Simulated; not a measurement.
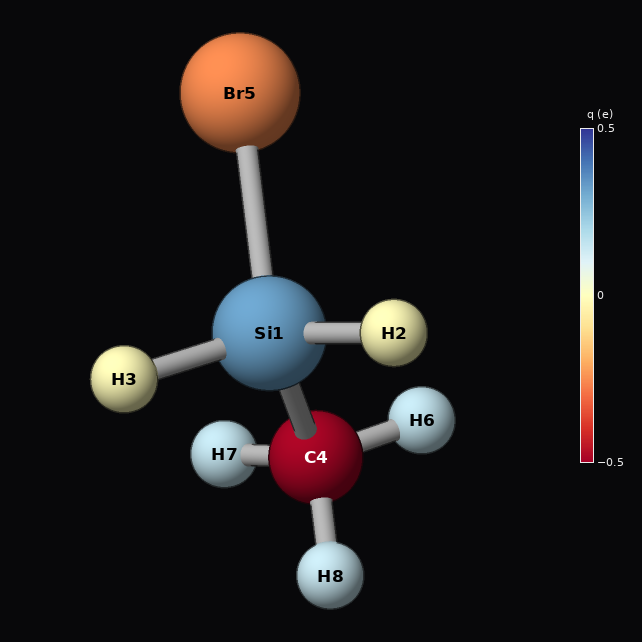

Atoms are coloured by their Mulliken charges. Computed geometry: PBE0-D4/def2-TZVP optimisation. Level of theory: RKS PBE0-D4/def2-TZVP.

Question: Which atom carries the highest charge (most positive or least negative)?

Answer: Si1 (0.31 e).

Question: And the lowest?

Answer: C4 (−0.48 e).

List the Mulliken charges.

```json
{"atom": "Si1", "value (e)": "0.31"}
{"atom": "H2", "value (e)": "−0.01"}
{"atom": "H3", "value (e)": "−0.01"}
{"atom": "C4", "value (e)": "−0.48"}
{"atom": "Br5", "value (e)": "−0.25"}
{"atom": "H6", "value (e)": "0.15"}
{"atom": "H7", "value (e)": "0.15"}
{"atom": "H8", "value (e)": "0.14"}
```

Mulliken values depend strongly on the basis set and can even reverse the polarity of a bond.

Time and hardware: the PBE0-D4/def2-TZVP vibrational analysis behind this (8 atoms in its input) took 35 s of wall time on 8 threads of Arm Neoverse V1. The host was shared, so the time is rough. The program was a development build.
